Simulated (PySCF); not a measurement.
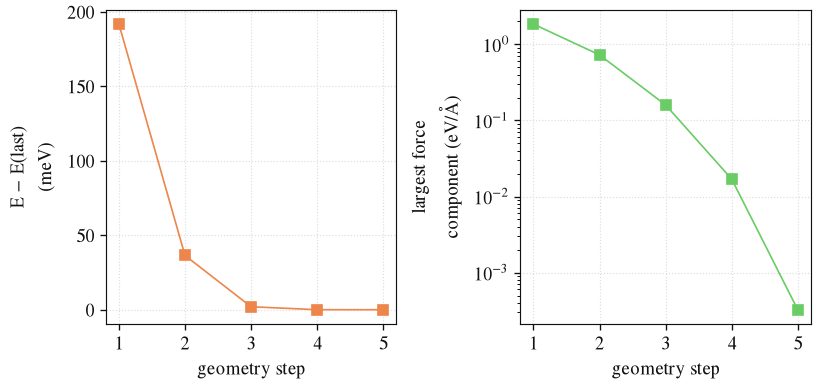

History of a geometry optimisation. The start has point group D∞h, which is kept. A held symmetry can leave a saddle point.

System: FeS2- molecule (charge −1), multiplicity 4.
Method: UKS-based PBE0, Fe def2-SVPD, S def2-SVPD; non-relativistic Hamiltonian; density fitting (PySCF).

How did the optimisation end?

Answer. The optimisation met its thresholds at geometry 5, counting the start as the first. The energy fell by about 190 meV from the first step to the last. The largest force component goes from about 1.8 eV/Å at the start to 3 × 10⁻⁴ eV/Å at the end.

The PySCF run behind this (3 atoms in its input) took 8.6 s of wall time on 4 threads (processor not recorded).
